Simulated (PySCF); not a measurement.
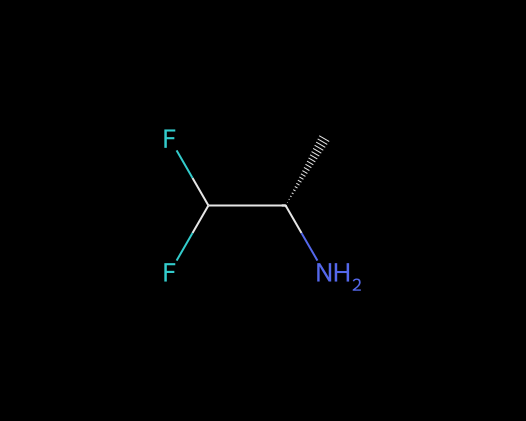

The drawing above gives the connectivity. Computed geometry: PBE0-D3(BJ)/def2-SVP optimisation. No frequency run is at hand to confirm it as a minimum.

Describe the 3D structure.

Formula C3H7F2N. Its SMILES string is `C[C@H](N)C(F)F`. It has no ring. Among its groups: primary amine, C–F bond. This geometry has C1 symmetry. Coordination: 3 C tetrahedral; 1 N trigonal pyramidal.

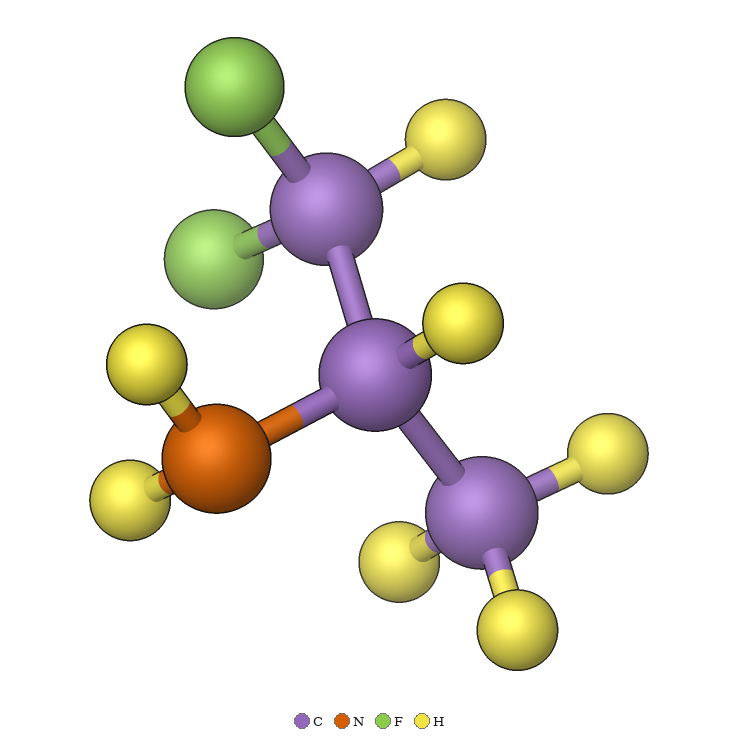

Cost: the PBE0-D3(BJ)/def2-SVP geometry optimisation behind this (13 atoms in its input) took 34 s on one thread (processor not recorded).
